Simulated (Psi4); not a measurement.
**Run report: BNH₆, single-point calculation**

BNH₆ (B(NH3)H3), computed with MP2/def2-TZVPP, RHF (Psi4 1.11).

The geometry was optimised with hf/def2-TZVP.

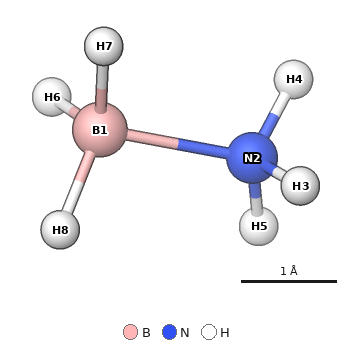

*The structure as given in the input (ball-and-stick view, seen at a tilt; atoms are numbered from 1 in the order of the input).*

Bond lengths as drawn: B–H 1.21 Å, B–N 1.67 Å and H–N 1.00 Å.

**The input (calc.inp)**
```
memory 1600 mb

molecule {
  B
  N 1 1.673583
  H 2 1.001372 1 110.64275
  H 2 1.001372 3 108.27583 1 121.4099
  H 2 1.001373 4 108.27564 3 -117.18404
  H 1 1.209864 2 104.77032 4 60.00002
  H 1 1.20986 6 113.73453 2 113.82657
  H 1 1.209864 7 113.73458 6 -132.3485
  units angstrom
  symmetry c1
}

set basis def2-TZVPP
set num_frozen_docc 2

result, w = energy("mp2", return_wfn=True)
print_variables()
```

Command:
```bash
psi4 calc.inp calc.out -n 1
```

**Output**
```
Psi4 1.11 release

    SCF Algorithm Type (re)set to DF.

   => Loading Basis Set <=

    Name: DEF2-TZVPP
    Role: ORBITAL
    Keyword: BASIS

         ---------------------------------------------------------
                                   SCF
                              RHF Reference
                        1 Threads,   1525 MiB Core
         ---------------------------------------------------------

  ==> Geometry <==

    Molecular point group: c1
    Full point group: C1

    Geometry (in Angstrom), charge = 0, multiplicity = 1:

       Center              X                  Y                   Z               Mass
    ------------   -----------------  -----------------  -----------------  -----------------
         B           -0.000001759139    -0.000000846014    -0.921785755370    11.009305360000
         N           -0.000001759139    -0.000000846014     0.751797244630    14.003074004430
         H           -0.000001759139    -0.937081515376     1.104820900341     1.007825032230
         H           -0.811524006689     0.468560477728     1.104823886695     1.007825032230
         H            0.811557656013     0.468535100024     1.104774960748     1.007825032230
         H            0.000029717602     1.169883903382    -1.230234406908     1.007825032230
         H           -1.013155654642    -0.584914616797    -1.230259878070     1.007825032230
         H            1.013137705472    -0.584962352429    -1.230232444052     1.007825032230

  Running in c1 symmetry.

  Rotational constants: A =      2.48162  B =      0.58266  C =      0.58266 [cm^-1]
  Rotational constants: A =  74397.00114  B =  17467.84019  C =  17467.83254 [MHz]
  Nuclear repulsion =   40.610491636473995

  Charge       = 0
  Multiplicity = 1
  Electrons    = 18
  Nalpha       = 9
  Nbeta        = 9

  ==> Algorithm <==

  SCF Algorithm Type is DF.
  DIIS enabled.
  MOM disabled.
  Fractional occupation disabled.
  Guess Type is SAD.
  Energy threshold   = 1.00e-08
  Density threshold  = 1.00e-08
  Integral threshold = 1.00e-12

  ==> Primary Basis <==

  Basis Set: DEF2-TZVPP
    Blend: DEF2-TZVPP
    Number of shells: 58
    Number of basis functions: 146
    Number of Cartesian functions: 162
    Spherical Harmonics?: true
    Max angular momentum: 3

   => Loading Basis Set <=

    Name: (DEF2-TZVPP AUX)
    Role: JKFIT
    Keyword: DF_BASIS_SCF

  ==> Integral Setup <==

  DFHelper Memory: AOs need 0.046 GiB; user supplied 1.118 GiB.
  SCF_SUBTYPE=INCORE selected. In-core MEM_DF algorithm will be used.
  Using in-core AOs.

  ==> MemDFJK: Density-Fitted J/K Matrices <==

    J tasked:                   Yes
    K tasked:                   Yes
    wK tasked:                   No
    Memory [MiB]:              1144
    Algorithm:                 Core
    Schwarz Cutoff:           1E-12
    Mask sparsity (%):       0.0094
    Fitting Condition:        1E-10

   => Auxiliary Basis Set <=

  Basis Set: (DEF2-TZVPP AUX)
    Blend: DEF2-UNIVERSAL-JKFIT
    Number of shells: 86
    Number of basis functions: 260
    Number of Cartesian functions: 302
    Spherical Harmonics?: true
    Max angular momentum: 4

  Minimum eigenvalue in the overlap matrix is 5.7132528126E-04.
  Reciprocal condition number of the overlap matrix is 6.8584125601E-05.
    Using symmetric orthogonalization.

  ==> Pre-Iterations <==

  SCF Guess: Superposition of Atomic Densities via on-the-fly atomic UHF (no occupation information).

   -------------------------
    Irrep   Nso     Nmo
   -------------------------
     A        146     146
   -------------------------
    Total     146     146
   -------------------------

  ==> Iterations <==

                           Total Energy        Delta E     RMS |[F,P]|

   @DF-RHF iter SAD:   -82.00417780733554   -8.20042e+01   0.00000e+00
   @DF-RHF iter   1:   -82.55707083080084   -5.52893e-01   2.76126e-03 ADIIS/DIIS
   @DF-RHF iter   2:   -82.64231448186376   -8.52437e-02   1.11569e-03 ADIIS/DIIS
   @DF-RHF iter   3:   -82.65462802697360   -1.23135e-02   2.54528e-04 ADIIS/DIIS
   @DF-RHF iter   4:   -82.65577752200872   -1.14950e-03   7.92813e-05 DIIS
   @DF-RHF iter   5:   -82.65586847881912   -9.09568e-05   1.46817e-05 DIIS
   @DF-RHF iter   6:   -82.65587465098614   -6.17217e-06   2.66989e-06 DIIS
   @DF-RHF iter   7:   -82.65587483193130   -1.80945e-07   5.10621e-07 DIIS
   @DF-RHF iter   8:   -82.65587483856379   -6.63249e-09   1.04833e-07 DIIS
   @DF-RHF iter   9:   -82.65587483888125   -3.17456e-10   1.67732e-08 DIIS
   @DF-RHF iter  10:   -82.65587483888906   -7.81597e-12   2.62223e-09 DIIS
  Energy and wave function converged.

  ==> Post-Iterations <==

    Orbital Energies [Eh]
    ---------------------

    Doubly Occupied:

       1A    -15.634138     2A     -7.526738     3A     -1.251061
       4A     -0.730099     5A     -0.730098     6A     -0.707422
       7A     -0.510093     8A     -0.415739     9A     -0.415739

    Virtual:

      10A      0.093487    11A      0.158436    12A      0.158437
      13A      0.173758    14A      0.214066    15A      0.233138
      16A      0.233139    17A      0.301494    18A      0.301496
      19A      0.365617    20A      0.411272    21A      0.411278
      22A      0.412548    23A      0.470616    24A      0.566438
      25A      0.566439    26A      0.581833    27A      0.581836
      28A      0.583181    29A      0.647731    30A      0.647731
      31A      0.776568    32A      0.803749    33A      0.826590
      34A      0.877298    35A      0.877302    36A      0.951553
      37A      0.992850    38A      0.992853    39A      1.013193
      40A      1.022239    41A      1.022242    42A      1.085934
      43A      1.199138    44A      1.246527    45A      1.246529
      46A      1.270436    47A      1.331418    48A      1.331426
      49A      1.425332    50A      1.425334    51A      1.440045
      52A      1.542638    53A      1.542640    54A      1.639634
      55A      1.639638    56A      1.656461    57A      1.710506
      58A      1.710511    59A      1.746449    60A      1.767738
      61A      1.767745    62A      1.888289    63A      2.228153
      64A      2.228153    65A      2.244162    66A      2.368191
      67A      2.368194    68A      2.416400    69A      2.416411
      70A      2.416657    71A      2.436332    72A      2.618098
      73A      2.627357    74A      2.627362    75A      2.656951
      76A      2.656960    77A      2.706501    78A      2.865698
      79A      3.322987    80A      3.322992    81A      3.338521
      82A      3.338525    83A      3.345863    84A      3.469139
      85A      3.556192    86A      3.578013    87A      3.578016
      88A      3.582634    89A      3.588737    90A      3.588739
      91A      3.613215    92A      3.641854    93A      3.723058
      94A      3.723059    95A      3.894812    96A      3.894821
      97A      4.039748    98A      4.039764    99A      4.128154
     100A      4.128164   101A      4.129649   102A      4.242378
     103A      4.260522   104A      4.284900   105A      4.316207
     106A      4.316209   107A      4.379401   108A      4.379406
     109A      4.398969   110A      4.476890   111A      4.476894
     112A      4.507804   113A      4.562499   114A      4.562501
     115A      4.693153   116A      4.693160   117A      4.750036
     118A      4.811191   119A      4.896718   120A      4.896739
     121A      4.930206   122A      4.930210   123A      5.028409
     124A      5.029544   125A      5.029546   126A      5.145475
     127A      5.181074   128A      5.230763   129A      5.230774
     130A      5.336196   131A      5.336199   132A      5.343017
     133A      5.660131   134A      5.660135   135A      5.797817
     136A      6.076112   137A      6.242382   138A      6.242393
     139A      6.382969   140A      6.457727   141A      6.457736
     142A      6.949122   143A      6.956474   144A      6.956476
     145A     16.667219   146A     34.155899

    Final Occupation by Irrep:
              A
    DOCC [     9 ]
    NA   [     9 ]
    NB   [     9 ]

  @DF-RHF Final Energy:   -82.65587483888906

   => Energetics <=

    Nuclear Repulsion Energy =             40.6104916364739950
    One-Electron Energy =                -190.6904798168258708
    Two-Electron Energy =                  67.4241133414628138
    Total Energy =                        -82.6558748388890621

Computation Completed

Properties will be evaluated at   0.000000,   0.000000,   0.000000 [a0]

Properties computed using the SCF density matrix

 Multipole Moments:

 ------------------------------------------------------------------------------------
     Multipole            Electronic (a.u.)      Nuclear  (a.u.)        Total (a.u.)
 ------------------------------------------------------------------------------------

 L = 1.  Multiply by 2.5417464519 to convert [e a0] to [Debye]
 Dipole X            :         -0.0000364            0.0000426            0.0000062
 Dipole Y            :         -0.0000185            0.0000205            0.0000020
 Dipole Z            :          1.5885091            0.5241060            2.1126151
 Magnitude           :                                                    2.1126151

 ------------------------------------------------------------------------------------

	total time  =          2 seconds =       0.03 minutes

  //>>>>>>>>>>>>>>>>>>>>>>>>>>>>>>>>>>>//
  //               DFMP2               //
  //<<<<<<<<<<<<<<<<<<<<<<<<<<<<<<<<<<<//

   => Loading Basis Set <=

    Name: (DEF2-TZVPP AUX)
    Role: RIFIT
    Keyword: DF_BASIS_MP2

	 --------------------------------------------------------
	                          DF-MP2
	      2nd-Order Density-Fitted Moller-Plesset Theory
	              RMP2 Wavefunction,   1 Threads

	 --------------------------------------------------------

   => Auxiliary Basis Set <=

  Basis Set: (DEF2-TZVPP AUX)
    Blend: DEF2-TZVPP-RI
    Number of shells: 104
    Number of basis functions: 332
    Number of Cartesian functions: 400
    Spherical Harmonics?: true
    Max angular momentum: 4

	 --------------------------------------------------------
	                 NBF =   146, NAUX =   332
	 --------------------------------------------------------
	   CLASS    FOCC     OCC    AOCC    AVIR     VIR    FVIR
	   PAIRS       2       9       7     137     137       0
	 --------------------------------------------------------

	-----------------------------------------------------------
	 ==================> DF-MP2 Energies <====================
	-----------------------------------------------------------
	 Reference Energy          =     -82.6558748388890621 [Eh]
	 Singles Energy            =      -0.0000000000000000 [Eh]
	 Same-Spin Energy          =      -0.0722293691244191 [Eh]
	 Opposite-Spin Energy      =      -0.2934955993813249 [Eh]
	 Correlation Energy        =      -0.3657249685057440 [Eh]
	 Total Energy              =     -83.0215998073948072 [Eh]
	-----------------------------------------------------------
	 ================> DF-SCS-MP2 Energies <==================
	-----------------------------------------------------------
	 SCS Same-Spin Scale       =       0.3333333333333333 [-]
	 SCS Opposite-Spin Scale   =       1.2000000000000000 [-]
	 SCS Same-Spin Energy      =      -0.0240764563748064 [Eh]
	 SCS Opposite-Spin Energy  =      -0.3521947192575899 [Eh]
	 SCS Correlation Energy    =      -0.3762711756323963 [Eh]
	 SCS Total Energy          =     -83.0321460145214587 [Eh]
	-----------------------------------------------------------

	total time  =          0 seconds =       0.00 minutes

  Variable Map:
  ----------------------------------------------------------------------------
  "CURRENT CORRELATION ENERGY"           =>      -0.365724968506
  "CURRENT ENERGY"                       =>     -83.021599807395
  "CURRENT REFERENCE ENERGY"             =>     -82.655874838889
  "CUSTOM SCS-MP2 CORRELATION ENERGY"    =>      -0.376271175632
  "CUSTOM SCS-MP2 TOTAL ENERGY"          =>     -83.032146014521
  "DD SOLVATION ENERGY"                  =>       0.000000000000
  "HF KINETIC ENERGY"                    =>      82.622286303327
  "HF POTENTIAL ENERGY"                  =>    -165.278161142216
  "HF TOTAL ENERGY"                      =>     -82.655874838889
  "HF VIRIAL RATIO"                      =>       2.000406531180
  "MP2 CORRELATION ENERGY"               =>      -0.365724968506
  "MP2 DOUBLES ENERGY"                   =>      -0.365724968506
  "MP2 OPPOSITE-SPIN CORRELATION ENERGY" =>      -0.293495599381
  "MP2 SAME-SPIN CORRELATION ENERGY"     =>      -0.072229369124
  "MP2 SINGLES ENERGY"                   =>      -0.000000000000
  "MP2 TOTAL ENERGY"                     =>     -83.021599807395
  "NUCLEAR REPULSION ENERGY"             =>      40.610491636474
  "ONE-ELECTRON ENERGY"                  =>    -190.690479816826
  "PCM POLARIZATION ENERGY"              =>       0.000000000000
  "PE ENERGY"                            =>       0.000000000000
  "SCF ITERATION ENERGY"                 =>     -82.655874838889
  "SCF ITERATIONS"                       =>      10.000000000000
  "SCF TOTAL ENERGY"                     =>     -82.655874838889
  "SCS-MP2 CORRELATION ENERGY"           =>      -0.376271175632
  "SCS-MP2 TOTAL ENERGY"                 =>     -83.032146014521
  "TWO-ELECTRON ENERGY"                  =>      67.424113341463

  Array Variable Map:
  ----------------------------------------------------------------------------
  "CURRENT DIPOLE"                       =>       0.000006220998 ... 2.112615130084 1 by 3
  "SCF DIPOLE"                           =>       0.000006220998 ... 2.112615130084 1 by 3
  "SCF TOTAL ENERGIES"                   =>     -82.004177807336 ... -82.655874838889 1 by 11

    Psi4 run time: 0:00:01.84
```

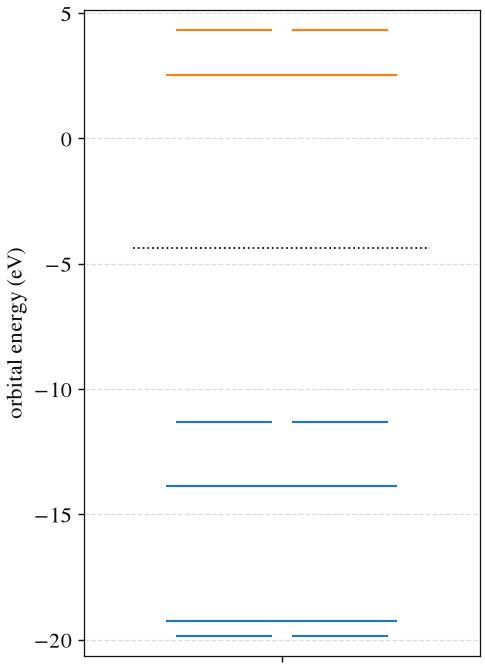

*Orbital energies near the frontier (SCF reference); the dotted line parts filled from empty levels, and levels within 0.02 eV of each other stand side by side.*

Highest filled −11.31 eV, lowest empty 2.54 eV, 13.85 eV apart.

**Results in brief**

- outcome: converged
- total energy: −83.021600 hartree
- SCF energy: −82.655875 hartree
- MP2 energy: −83.021600 hartree
- correlation energy: −0.365725 hartree
- basis functions: 146
- HOMO of the SCF reference: −11.31 eV
- LUMO of the SCF reference: 2.54 eV
- hardware: 1 thread of AMD EPYC (Zen 3), 16 GiB of memory available, shared host
- wall time: 3 s
- peak memory: 0.24 GiB
